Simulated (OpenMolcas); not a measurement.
Single-point calculation of C7H8O (part 1 of 2)

The run: single-point calculation of C7H8O, SMILES COc1ccccc1. Method and program: CASPT2/ANO-RCC-VDZP, DKH2 (OpenMolcas 26.06).

The geometry comes from this level: GFN2-xTB.

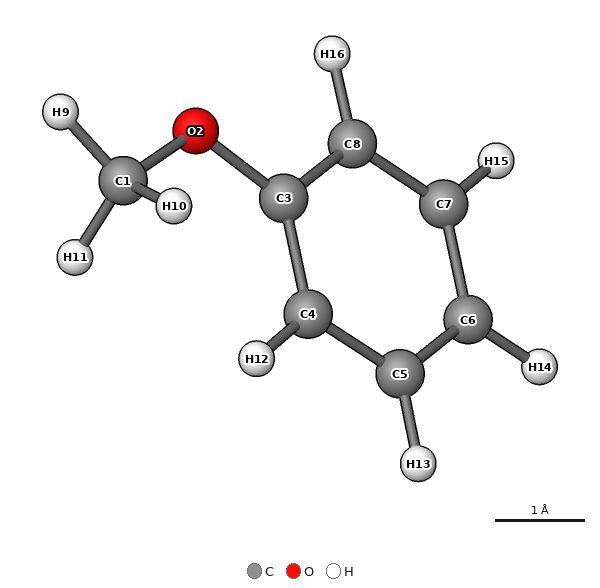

*The structure as given in the input (ball-and-stick view, seen at a tilt; atoms are numbered from 1 in the order of the input).*

Input file
```
&GATEWAY
  COORD
  16
  bohr
  C      3.88435095    -3.24970532    -0.45784285
  O      1.61764336    -2.98971680     0.90300563
  C      0.16414161    -0.90221194     0.49176343
  C      0.74540247     1.03025979    -1.18984716
  C     -0.88412726     3.06454996    -1.44656645
  C     -3.08605504     3.20074252    -0.04973759
  C     -3.66620096     1.27320298     1.62799906
  C     -2.06074634    -0.76042579     1.90123456
  H      4.71227776    -5.02565104     0.17088793
  H      5.19916569    -1.70417392    -0.05119268
  H      3.54261287    -3.34192396    -2.49683844
  H      2.44936852     0.97532545    -2.30758237
  H     -0.41326421     4.55380532    -2.76126781
  H     -4.34240166     4.79355488    -0.26312547
  H     -5.38158095     1.35861860     2.73110778
  H     -2.48058679    -2.27625071     3.19802132
  BASIS=ANO-RCC-VDZP
  GROUP=NoSym
  RICD

&SEWARD

&RASSCF
  FILEORB=$CurrDir/step2.RasOrb
  SPIN=1
  NACTEL=4 0 0
  INACTIVE=27
  RAS2=4
  ORBLISTING=Nothing
  ORBAPPEAR=Compact

&CASPT2
  IMAGINARY=0.2
```

Run on 1 thread of Arm Neoverse V1, 24 GiB of memory available, shared host.

Command:
```bash
export MOLCAS_MEM=1860
pymolcas step3.input > step3.log
```

The program's output
```
--- Start Module: gateway ---

                                              &GATEWAY

                       available to each process: 1.9 GB of memory, 1 thread

++    Symmetry information:
      ---------------------

                    Character Table for C1

                             E
                    a        1  x, y, xy, Rz, z, xz, Ry, yz, Rx, I
--

++    Basis set information:
      ----------------------

      Basis set label: C.ANO-RCC...3S2P1D.

      Electronic valence basis set:
      ------------------
      Associated Effective Charge   6.000000 au
      Associated Actual Charge      6.000000 au
      Nuclear Model: Point charge

      Shell  nPrim  nBasis  Cartesian Spherical Contaminant
         s      14       3        X
         p       9       2        X
         d       4       1                 X

      Basis set label: O.ANO-RCC...3S2P1D.

      Electronic valence basis set:
      ------------------
      Associated Effective Charge   8.000000 au
      Associated Actual Charge      8.000000 au
      Nuclear Model: Point charge

      Shell  nPrim  nBasis  Cartesian Spherical Contaminant
         s      14       3        X
         p       9       2        X
         d       4       1                 X

      Basis set label: C.ANO-RCC...3S2P1D.

      Electronic valence basis set:
      ------------------
      Associated Effective Charge   6.000000 au
      Associated Actual Charge      6.000000 au
      Nuclear Model: Point charge

      Shell  nPrim  nBasis  Cartesian Spherical Contaminant
         s      14       3        X
         p       9       2        X
         d       4       1                 X

      Basis set label: H.ANO-RCC...2S1P.

      Electronic valence basis set:
      ------------------
      Associated Effective Charge   1.000000 au
      Associated Actual Charge      1.000000 au
      Nuclear Model: Point charge

      Shell  nPrim  nBasis  Cartesian Spherical Contaminant
         s       8       2        X
         p       4       1        X
--

++    Molecular structure info:
      -------------------------

                    ************************************************
                    **** Cartesian Coordinates / bohr, angstrom ****
                    ************************************************

     Center  Label                x              y              z                     x              y              z
        1      C1               3.884351      -3.249705      -0.457843              2.055510      -1.719670      -0.242280
        2      O2               1.617643      -2.989717       0.903006              0.856020      -1.582090       0.477850
        3      C3               0.164142      -0.902212       0.491763              0.086860      -0.477430       0.260230
        4      C4               0.745402       1.030260      -1.189847              0.394450       0.545190      -0.629640
        5      C5              -0.884127       3.064550      -1.446566             -0.467860       1.621690      -0.765490
        6      C6              -3.086055       3.200743      -0.049738             -1.633070       1.693760      -0.026320
        7      C7              -3.666201       1.273203       1.627999             -1.940070       0.673750       0.861500
        8      C8              -2.060746      -0.760426       1.901235             -1.090500      -0.402400       1.006090
        9      H9               4.712278      -5.025651       0.170888              2.493630      -2.659460       0.090430
       10      H10              5.199166      -1.704174      -0.051193              2.751280      -0.901810      -0.027090
       11      H11              3.542613      -3.341924      -2.496838              1.874670      -1.768470      -1.321270
       12      H12              2.449369       0.975325      -2.307582              1.296150       0.516120      -1.221120
       13      H13             -0.413264       4.553805      -2.761268             -0.218690       2.409770      -1.461200
       14      H14             -4.342402       4.793555      -0.263125             -2.297900       2.536640      -0.139240
       15      H15             -5.381581       1.358619       2.731108             -2.847810       0.718950       1.445240
       16      H16             -2.480587      -2.276251       3.198021             -1.312670      -1.204540       1.692320

                    *************************************************
                    **** InterNuclear Distances / bohr, angstrom ****
                    *************************************************

     Atom centers         bohr        angstrom
   16 H16       8 C8      2.038540        1.078749
   12 H12       4 C4      2.038590        1.078775
   14 H14       6 C6      2.039851        1.079443
   15 H15       7 C7      2.041243        1.080179
   13 H13       5 C5      2.041576        1.080356
    9 H9        1 C1      2.057850        1.088968
   10 H10       1 C1      2.069485        1.095124
   11 H11       1 C1
    3 C3        2 O2      2.576716        1.363539
    8 C8        7 C7      2.605338        1.378686
    6 C6        5 C5      2.611162        1.381767
    5 C5        4 C4      2.619085        1.385960
    7 C7        6 C6      2.620454        1.386684
    4 C4        3 C3      2.626809        1.390047
    8 C8        3 C3      2.637582        1.395748
    2 O2        1 C1      2.656589        1.405806
   10 H10       9 H9      3.364311        1.780317
   11 H11       9 H9      3.364494        1.780413
   11 H11      10 H10     3.377510        1.787301
    9 H9        2 O2      3.775948        1.998146
   11 H11       2 O2      3.922818        2.075866
   10 H10       2 O2      3.923062        2.075995
   16 H16       3 C3      4.025718        2.130318
   15 H15       8 C8      4.025790        2.130356
   12 H12       5 C5      4.027208        2.131107
   13 H13       4 C4      4.028305        2.131687
   13 H13       6 C6      4.040667        2.138229
   14 H14       5 C5      4.043470        2.139712
   15 H15       6 C6      4.049193        2.142740
   14 H14       7 C7      4.052959        2.144734
   16 H16       7 C7      4.058235        2.147526
   12 H12       3 C3      4.072315        2.154976
    8 C8        2 O2      4.415512        2.336589
   12 H12      10 H10     4.453358        2.356615
   12 H12      11 H11     4.457538        2.358827
    3 C3        1 C1      4.500271        2.381441
    7 C7        5 C5      4.516836        2.390207
    8 C8        6 C6      4.533035        2.398779
    5 C5        3 C3      4.537752        2.401275
    8 C8        4 C4      4.542666        2.403875
    6 C6        4 C4      4.548726        2.407082
    7 C7        3 C3      4.549174        2.407319
   13 H13      12 H12     4.604999        2.436860
    4 C4        2 O2      4.615306        2.442315
   14 H14      13 H13     4.662222        2.467142
   15 H15      14 H14     4.673769        2.473252
   16 H16      15 H15     4.673976        2.473362
   16 H16       2 O2      4.750960        2.514100
   12 H12       1 C1      4.830279        2.556074
   10 H10       3 C3      5.127320        2.713261
   11 H11       3 C3      5.128158        2.713704
   12 H12       2 O2      5.169255        2.735452
    8 C8        5 C5      5.217532        2.760999
    7 C7        4 C4      5.240374        2.773087
    6 C6        3 C3      5.262246        2.784661
   10 H10       4 C4      5.348801        2.830463
   11 H11       4 C4      5.352439        2.832389
    4 C4        1 C1      5.357885        2.835271
--

            Nuclear Potential Energy            347.25797652 au

--- Stop Module: gateway /rc=_RC_ALL_IS_WELL_ ---

--- Start Module: seward ---

                                              &SEWARD

                       available to each process: 1.9 GB of memory, 1 thread

               SEWARD will generate:
                  Multipole Moment integrals up to order  2
                  Kinetic Energy integrals
                  Nuclear Attraction integrals (point charge)
                  One-Electron Hamiltonian integrals
                  Velocity integrals
                  Relativistic Douglas-Kroll-Hess integrals:
                    - Parametrization         : EXP
                    - DKH order of Hamiltonian: 2
                    - DKH order of Properties : 0
                         - multipole moment operators
                         - electric potential operators
                         - contact operators
                  Orbital angular momentum around ( -0.2744  -0.0427   0.2145 )
                  Velocity quadrupole around ( -0.2744  -0.0427   0.2145 )
                  Atomic mean-field integrals
                  RI decomposed two-electron repulsion integrals stored Cholesky style
                   - acCD auxiliary basis
                   - CD Threshold:   1.00E-04

                   Integrals are discarded if absolute value <: 1.00E-14
                   Integral cutoff threshold is set to       <: 1.00E-16

            Nuclear Potential Energy            347.25797652 au

      Basis set specifications :
      Symmetry species         a
      Basis functions          152

--- Stop Module: seward /rc=_RC_ALL_IS_WELL_ ---
--- Module seward spent 9 seconds ---

--- Start Module: rasscf ---

                                              &RASSCF

                       available to each process: 1.9 GB of memory, 1 thread

      Header of the ONEINT file:
      --------------------------

      OrdInt status: non-squared

      Cartesian coordinates in angstrom:
      -----------------------------------------------------
      No.  Label        X            Y            Z
      -----------------------------------------------------
       1   C1         2.05551000  -1.71967000  -0.24228000
       2   O2         0.85602000  -1.58209000   0.47785000
       3   C3         0.08686000  -0.47743000   0.26023000
       4   C4         0.39445000   0.54519000  -0.62964000
       5   C5        -0.46786000   1.62169000  -0.76549000
       6   C6        -1.63307000   1.69376000  -0.02632000
       7   C7        -1.94007000   0.67375000   0.86150000
       8   C8        -1.09050000  -0.40240000   1.00609000
       9   H9         2.49363000  -2.65946000   0.09043000
      10   H10        2.75128000  -0.90181000  -0.02709000
      11   H11        1.87467000  -1.76847000  -1.32127000
      12   H12        1.29615000   0.51612000  -1.22112000
      13   H13       -0.21869000   2.40977000  -1.46120000
      14   H14       -2.29790000   2.53664000  -0.13924000
      15   H15       -2.84781000   0.71895000   1.44524000
      16   H16       -1.31267000  -1.20454000   1.69232000
      -----------------------------------------------------
      Nuclear repulsion energy =  347.25797652

++    Wave function specifications:
      -----------------------------

      Number of closed shell electrons          54
      Number of electrons in active shells       4
      Max number of holes in RAS1 space          0
      Max nr of electrons in RAS3 space          0
      Number of inactive orbitals               27
      Number of active orbitals                  4
      Number of secondary orbitals             121
      Spin quantum number                      0.0
      State symmetry                             1
--

++    Orbital specifications:
      -----------------------

      Symmetry species                           1
                                                 a
      Frozen orbitals                            0
      Inactive orbitals                         27
      Active orbitals                            4
      RAS1 orbitals                              0
      RAS2 orbitals                              4
      RAS3 orbitals                              0
      Secondary orbitals                       121
      Deleted orbitals                           0
      Number of basis functions                152
--

++    CI expansion specifications:
      ----------------------------

      Number of CSFs                            20
      Number of spin combinations               21
      Number of determinants                    36
      Number of root(s) required                 1
      Root chosen for geometry opt.              1
      CI root used                               1

      highest root included in the CI            1
      max. size of the explicit Hamiltonian     20
--

++    Optimization specifications:
      ----------------------------

      RASSCF algorithm: LK RI/DF
      Maximum number of macro iterations       200
      Maximum number of SX iterations          100
      Threshold for RASSCF energy            1.000E-08
      Threshold for max MO rotation          1.000E-01
      Threshold for max BLB element          1.000E-04
      Level shift parameter                  5.000E-01
      Make Quasi-Newton update
--
```

Time and hardware: the OpenMolcas run behind this (16 atoms in its input) took 31 s of wall time on one thread of Arm Neoverse V1. The machine was shared, so the time is rough.
